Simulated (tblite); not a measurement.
```xyz
20
charge 0, multiplicity 1
C     3.2207   -0.4323   -0.2703
C     2.1162   -0.2045    0.4199
P     0.5162   -0.1144   -0.4353
S     0.5367   -0.3566   -2.3549
C    -0.1884    1.5028    0.1248
C    -1.6441    1.5769   -0.3000
S    -2.6759    0.4226    0.6565
C    -1.9847   -1.1444    0.0421
C    -0.5421   -1.3273    0.4786
H     3.1706   -0.5680   -1.3409
H     4.1947   -0.4914    0.1873
H     2.1104   -0.0621    1.4926
H    -0.0924    1.6060    1.2082
H     0.3901    2.2938   -0.3640
H    -2.0637    2.5658   -0.1152
H    -1.7524    1.3304   -1.3596
H    -2.0619   -1.1444   -1.0483
H    -2.6265   -1.9264    0.4477
H    -0.4390   -1.1866    1.5572
H    -0.1898   -2.3293    0.2110
```

Describe the molecule in this file.

The molecule is C₆H₁₁PS₂. SMILES: `C=CP1(=S)CCSCC1`. Independent rings (smallest set): 1 of 6 members. Among its groups: alkene, thioether. The point group is Cs. Coordination: 2 C trigonal planar; 1 P tetrahedral; 4 C tetrahedral; 1 S bent.

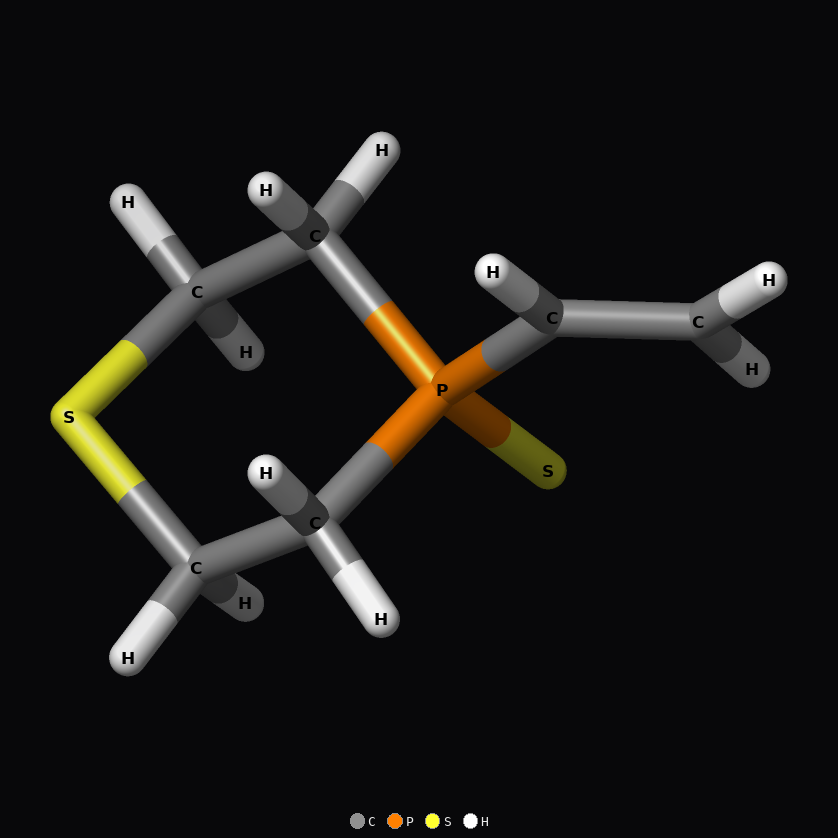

Simulated data, not a measurement (program: tblite).

The GFN2-xTB harmonic vibrations run behind this (20 atoms in its input) took 1.1 s of wall time on one thread of Arm Neoverse V1, with a peak memory of 0.18 GiB. The host was shared, so the time is rough.
